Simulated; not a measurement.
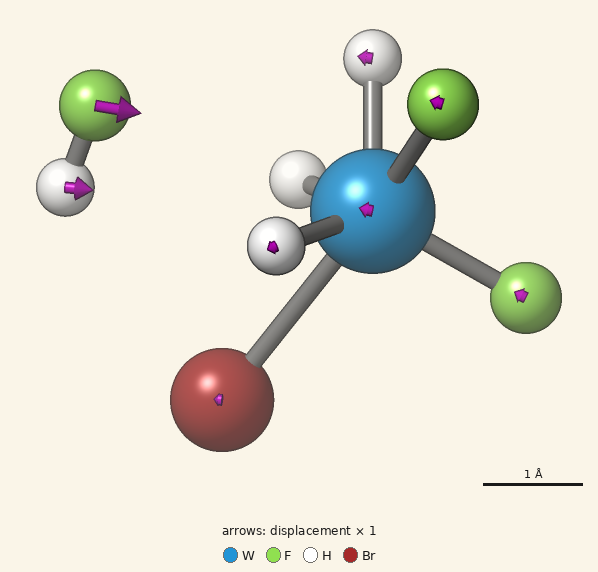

This is a relaxation of WH₄BrF₃. The starting structure is drawn; purple arrows show the displacements, at their true length. The two geometries are superimposed by the best rigid fit.

A ball-and-stick model, seen at a tilt.

The run was meant to prepare an end point of a later path (reaction) calculation, from a guessed geometry; whether the relaxed structure still is that end point isn't judged here.

Method: RKS r2SCAN/def2-SVP.

The input:
```yaml
crystal:
  periodic: [false, false, false]
  atoms:
    - { symbol: W, position_ang: [0.097697, 0.222213, -0.382936] }
    - { symbol: F, position_ang: [0.280801, 0.210322, 2.646762] }
    - { symbol: H, position_ang: [1.418805, -0.55468, 0.299044] }
    - { symbol: H, position_ang: [-0.608994, 1.446185, 0.512996] }
    - { symbol: F, position_ang: [-1.755489, -0.183175, -0.499351] }
    - { symbol: H, position_ang: [-0.048418, -1.356537, 0.150526] }
    - { symbol: F, position_ang: [0.342312, 0.339582, -2.187954] }
    - { symbol: Br, position_ang: [1.932401, 1.894376, 0.237769] }
    - { symbol: H, position_ang: [0.957986, 0.843413, 2.583243] }
basis:
  gaussian: { orbitals: def2-SVP }
hamiltonian:
  xc: r2scan
relax:
  f_tol: 0.03
  max_steps: 50
```

Command:
```bash
dft run input.yaml --threads 4 --pin off --max-ram 5120MiB --backend cpu --events-out ev --progress --plain --runs-dir out
```

### Atoms of which element are displaced furthest, and by how much?

Fluorine: up to 0.49 Å, against 0.30 Å for hydrogen.

### Describe the change and its energy.

F2 moves most after the best rigid fit: 0.49 Å. Largest moves by element: F 0.49 Å, H 0.30 Å, W 0.15 Å, Br 0.09 Å. Some distances before and after: W1–F2 3.035 → 2.411 Å, W1–H9 3.150 → 2.708 Å, F2–H9 0.929 → 0.945 Å, W1–Br8 2.559 → 2.553 Å. Among the angles between lasting bonds that change: H3–W1–H4 117.0° → 123.5°, H3–W1–F7 109.0° → 103.7°, H4–W1–H6 118.9° → 122.0°. Over 5 geometry steps the energy falls by 0.260 eV. Largest force component: 0.57 eV/Å at the start, 0.027 eV/Å at the end.

Limits of the set-up: the start holds two separate molecules, 2.6 Å apart at their closest, whose relative position is a soft coordinate and is computed without a dispersion correction.

The r2SCAN/def2-SVP relaxation behind this (9 atoms in its input) needed 24 s of wall time on 4 threads of Arm Neoverse V2, with a peak memory of 0.23 GiB. The host was shared, so the time is rough. The program was a development build.
